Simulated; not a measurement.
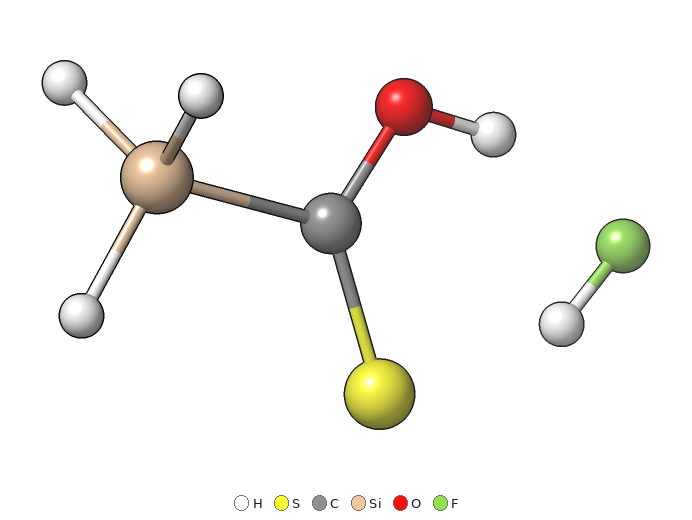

A ball-and-stick model of a molecule.

The computed structure is the end point of a PBE0-D4/def2-TZVP optimisation.

**Count the atoms of each element.**

CH5FOSSi, 10 atoms: 1 carbon, 5 hydrogen, 1 fluorine, 1 oxygen, 1 sulfur and 1 silicon. Judged by distances it falls into 2 fragments: HF, CH4OSSi.

**How many bonds of each kind are drawn?**

3 Si–H, 1 C–O, 1 C–S, 1 F–H, 1 C–Si, 1 O–H. Sticks follow a distance rule.

Cost: the PBE0-D4/def2-TZVP run behind this (10 atoms in its input) took 45 s of wall time on 4 threads of Arm Neoverse V1. The host was shared, and the program was a development build.
